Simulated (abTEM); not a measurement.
# High-resolution microscope picture of CuCl along [110]

CuCl in the cubic space group F4̄3m, a = 5.442 Å. Simulated picture (abTEM, multislice) for a parallel beam of 300 keV electrons through 15 Å of crystal, with a spherical aberration of −15 µm and a 35 mrad aperture. Underfocus counts as positive. On the right, the intensity at the marked columns in five pictures at separate settings of the focus.

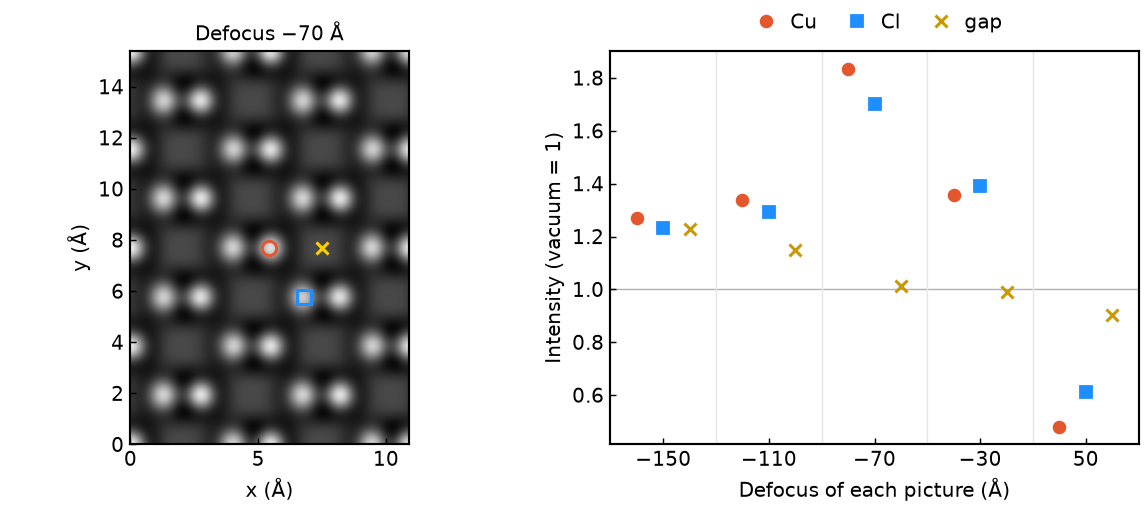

The Cu column is dark at a defocus of 50 Å (0.48 of the vacuum level) and bright at −70 Å (1.83). So a spot's brightness alone doesn't tell whether an atom sits there. In the picture shown, the darkest of these places is the gap between the columns (1.01) and the brightest the Cu column (1.83).

Run time: 4.7 s on 1 thread of Arm Neoverse V1, shared host (abTEM, HRTEM image, CuCl).
